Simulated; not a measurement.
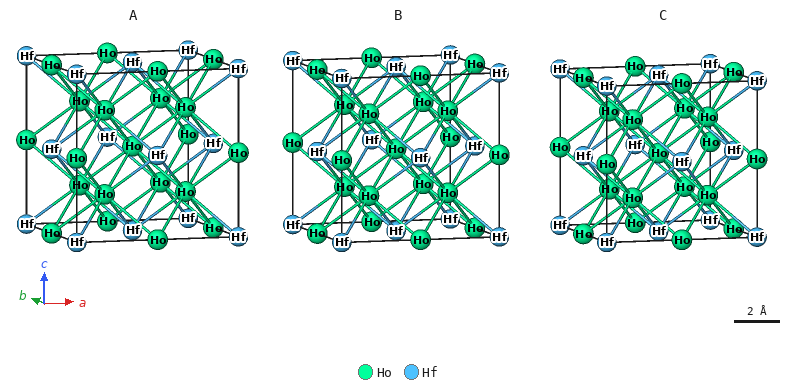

3 geometries from one relaxation of solid Ho$_{3}$Hf (a generated structure, set up in Fm-3m) (coarse preliminary run), in shuffled order. A ball-and-stick model of the conventional cell (4 times the calculation's cell), seen slightly off an axis. Lengths and directions refer to the drawn axes.

Theory: DFT PBE, scalar-relativistic, plane waves, PAW; 4f electrons in the core of a trivalent norm-conserving potential. Set-up: plane-wave cutoff 690 eV; k-point mesh 4 × 4 × 4; occupations gaussian; smearing width 0.1 eV; no spin polarisation; cell and atoms relaxed; force threshold 0.04 eV/Å; at most 70 steps.

> Order the frames from highest to lowest energy.

C, B, A. They are steps 0, 1, 4, at +242 meV per atom, +32.7 meV per atom relative to the last. No atom moves by more than 0.005 Å relative to the cell. Cell: a = b = c 7.101 → 7.640 Å (+7.6 %). Volume +24.6 %. Among the contacts that change: Ho–Ho 3.550 → 3.820 Å, Hf–Ho 3.550 → 3.820 Å, Ho–Ho 3.075 → 3.308 Å, Hf–Ho 3.075 → 3.308 Å. The space group stays Fm-3m (No. 225). After 3 accepted moves (4 points after the start) the energy has fallen by 242 meV per atom. All forces vanish by symmetry, so only the cell relaxes. Pressure: 16.09 GPa at the start and 0.25 GPa at the end. The SCF was repeated once at an unchanged geometry on a basis and grid sized afresh for the cell, which shifted the energy by 3.1 meV per atom at most.

Timing: the PBE cell relaxation behind this (4 atoms in its input) took 43 s of wall time on one thread of Intel Xeon at 2.5 GHz (Skylake/Cascade Lake), with a peak memory of 0.47 GiB. Launch command: `dft run input.yaml --threads 1 --pin off --max-ram 2560MiB --backend cpu --events-out ev --progress --plain --runs-dir out`. The host was shared, and the program was a development build.
